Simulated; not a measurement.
# Offsets and T(E) for GaN/AlN, part 6 of 6

Wanted: offsets, T(E) and decay with thickness for GaN/AlN. The lead is GaN zinc blende(001) and the layer set into it AlN zinc blende(001), on a common net of side 3.217 Å (+0.0 % and +3.4 % against typed lattice constants near PBE's). Layer spacings come from each crystal relaxed along the normal on that net, and the joins take bond lengths estimated from both crystals. The first steps treat the bulk crystals alone. A measured valence offset exists (0.60 eV, GaN higher) and is compared at the end.

PBE DFT, plane waves, PAW files (the session's first sound run).

So far. Step 17 (Relaxation): The largest force component on a free atom ends at 0.0031 eV/Å. Step 18 (T(E) with relaxed joins, stack GaN 16 / AlN 16, barrier …): At the listed wavevectors the lead's channels close after +0.06 eV and open again at +1.62 eV (grid energies). At +1.82 eV, 0.2 eV over the upper of these grid energies, the mean transmission is 6.7e-4, and at -0.14 eV it is 0.023. In the worse lead the potential repeats within 0.4 meV, which the program lets pass.

### Step 19. Band offsets on the relaxed joins

This step: Band offsets by the line-up of averaged potentials, PBE DFT, plane waves, PAW files.

The spacings at the joins set the interface dipole, so the alignment is repeated on the relaxed stack.

Input file align.yaml:

```yaml
offset:
  left: { bulk: { run: GaN.run }, window: [6.228, 10.775], period: 2.2735 }
  right: { bulk: { run: AlN.run }, window: [23.986, 28.221], period: 2.1171 }
  interface: { run: relaxed.run, axis: 3 }
```

Run with:

```sh
$ dft align-bands align.yaml -- --threads 8 --pin off
```

The program printed:

```text
valence offset -0.508 eV, conduction offset +0.918 eV (right less left)
[...]
line-up +0.1520 eV
```

Wall time 0.07 s (8 threads of Arm Neoverse V2, shared host).

Numbers from this step:

```
valence-band offset                            : -0.5077 eV
conduction-band offset                         : 0.9184 eV
line-up of the mean potentials                 : 0.1520 eV
climb of the potential across the left window  : -2.39e-4 eV
climb of the potential across the right window : -0.002917 eV
```

The valence offset is -0.51 eV. Inside the windows the averaged potential varies by 0.0031 eV at most, within the program's limit of 0.03 eV. By hand: the valence edge lies +4.103 eV from the mean potential in the first crystal and +3.443 eV in the second, and the means differ by +0.152 eV across the join, so the offset is (+3.443) − (+4.103) + (+0.152) = -0.508 eV.

### Step 20. A repeat with changed settings

This step: PBE DFT, plane waves, PAW files; ballistic transmission by layer matching, the first crystal as both leads; changed: output.transmission.kpoints = null, output.transmission.kmesh = [8, 8, 1].

System of this step: GaN (16) / AlN (2). The cell holds 18 atoms: 8 Ga, 9 N and 1 Al. Its edges and angles: a = 3.217 Å, b = 3.217 Å, c = 20.433 Å, α = 85.5°, β = 85.5°, γ = 90.0°. Regions: 0: GaN, 16 atoms (8 Ga and 8 N); 1: AlN, 2 atoms (1 Al and 1 N). The structure's axis is c.

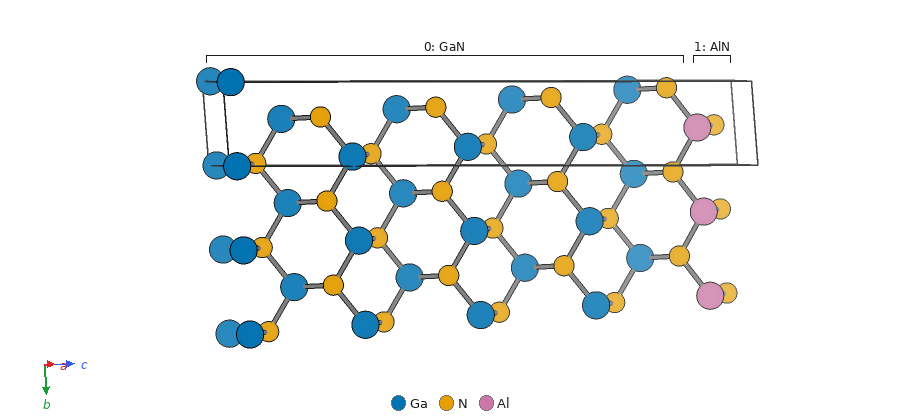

The cell of this step (gallium blue, nitrogen orange, aluminium pink). Bonds to atoms that aren't drawn are left out. 1×3×1 cells are drawn. Some periodic images of atoms are drawn too.

This run repeats an earlier one, its twin (the barrier run, GaN 16 / AlN 2), with two settings changed (output.transmission.kpoints, output.transmission.kmesh; files written aside). The setting was drawn as a possible misstep, on purpose. Where the input is shown as a difference, that is against the step before, not the twin.

Input file input.yaml:

```yaml
crystal:
  lattice:
    - [3.2173358544, 0.0, 0.0]
    - [0.0, 3.2173358544, 0.0]
    - [1.6086679272, 1.6086679272, 20.3056333554]
  atoms:
    - { symbol: Ga, position: [0.0, 0.0, 0.0] }
    - { symbol: "N", position: [0.4720095909, -0.0279904091, 0.0559808182] }
    - { symbol: Ga, position: [0.4440191818, 0.4440191818, 0.1119616364] }
    - { symbol: "N", position: [-0.0839712273, 0.4160287727, 0.1679424546] }
    - { symbol: Ga, position: [-0.1119616364, -0.1119616364, 0.2239232729] }
    - { symbol: "N", position: [0.3600479545, -0.1399520455, 0.2799040911] }
    - { symbol: Ga, position: [0.3320575454, 0.3320575454, 0.3358849093] }
    - { symbol: "N", position: [-0.1959328638, 0.3040671362, 0.3918657275] }
    - { symbol: Ga, position: [-0.2239232729, -0.2239232729, 0.4478465457] }
    - { symbol: "N", position: [0.248086318, -0.251913682, 0.5038273639] }
    - { symbol: Ga, position: [0.2200959089, 0.2200959089, 0.5598081821] }
    - { symbol: "N", position: [-0.3078945002, 0.1921054998, 0.6157890004] }
    - { symbol: Ga, position: [-0.3358849093, -0.3358849093, 0.6717698186] }
    - { symbol: "N", position: [0.1361246816, -0.3638753184, 0.7277506368] }
    - { symbol: Ga, position: [0.1081342725, 0.1081342725, 0.783731455] }
    - { symbol: "N", position: [-0.4198561366, 0.0801438634, 0.8397122732] }
    - { symbol: Al, position: [-0.446676868, -0.446676868, 0.8933537361] }
    - { symbol: "N", position: [0.0272574931, -0.4727425069, 0.9454850139] }
kpoints:
  mp_grid: { grid: [8, 8, 1] }
scf:
  occupations: { method: fixed }
  max_iter: 120
hamiltonian:
  xc: pbe
output:
  eigenvalues: true
  transmission: { leads: [[7, 9]], e_range: [-1.5, 3.5], de: 0.06, kmesh: [8, 8, 1] }
  write_potential: true
  write_density: true
  volumetric_format: npy
```

Run with:

```sh
$ dft run input.yaml --threads 8 --pin off --max-ram 20480MiB --backend cpu --events-out ev --progress --plain --runs-dir out
```

The program printed:

```text
Error: YAML parse error: error: line 34 column 68: invalid length 3, expected a tuple of size 2
  --> <input>:34:66
   |
32 | …put:
33 | …igenvalues: true
34 | …ransmission: { leads: [[7, 9]], e_range: [-1.5, 3.5], de: 0.06, kmesh: [8, 8, 1] }
   |                                                                  ^ invalid length 3, expected a tuple of size 2
35 | …rite_potential: true
36 | …rite_density: true
   |
```

Run time: 0.02 s. Hardware: 8 threads; peak memory 0.022 GiB.

The input was rejected at the start.

The program's message: “Error: YAML parse error: error: line 34 column 68: invalid length 3, expected a tuple of size 2”

The change that led to it: output.transmission.kpoints = null and output.transmission.kmesh = [8, 8, 1].

### Step 21. Results

| Item | Value |
| --- | --- |
| valence-band offset (barrier less lead) | -0.723 eV |
| conduction-band offset (barrier less lead) | 0.703 eV |
| valence-band offset, relaxed joins | -0.508 eV |
| conduction-band offset, relaxed joins | 0.918 eV |

In words: On joins as laid the valence offset is -0.72 eV and the conduction offset +0.70 eV. The second crystal's gap straddles the lead's (type I), so it is a barrier for electrons and for holes. Relaxing the joins moves the cell's gap from 1.91 to 1.92 eV. The offsets join the lowest edges, whatever their valley, so carriers of one wavevector can meet a higher barrier. On relaxed joins the offsets are -0.51 and +0.92 eV, of the same type. Experiment puts the valence edge of GaN 0.60 ± 0.24 eV above that of AlN (photoemission on the polar wurtzite face, quoted from earlier work; Band offsets of non-polar A-plane GaN/AlN and AlN/GaN heterostructures measured by X-ray photoemission spectroscopy, 2014). This run gives +0.51 eV, within 0.1 eV of it. Strain and layer thickness needn't match the sample's. A semilocal functional narrows gaps, and that error enters the offsets. The transmission is the mean over the listed wavevectors alone, without spin-orbit coupling.

[Logs are printed without paths, hosts, clocks, repeated set-up lines and the standing remarks that a program may print on its own settings, such as how far it seeks lower states.]

[Hosts, paths, dates, database ids (printed as entryN), source tags and the programs' standing remarks are cut or masked in the printed files.]
